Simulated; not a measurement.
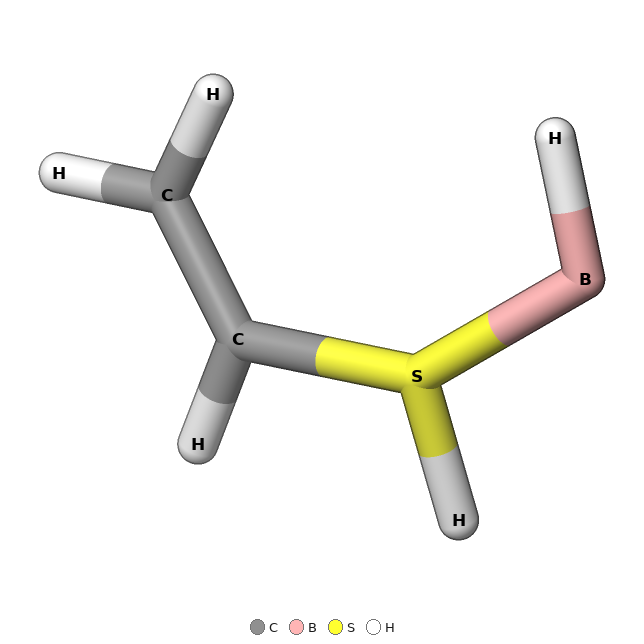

Computed geometry: PBE0-D4/def2-TZVP optimisation. No frequency run is at hand to confirm it as a minimum. Method: RKS PBE-D4/def2-TZVPP.

Question: What is the dispersion correction?

Answer: −17.5 kJ/mol.

The PBE-D4/def2-TZVPP run behind this (9 atoms in its input) took 2.1 s (wall time) on 2 threads of Arm Neoverse V2. The host was shared, and the program was a development build.
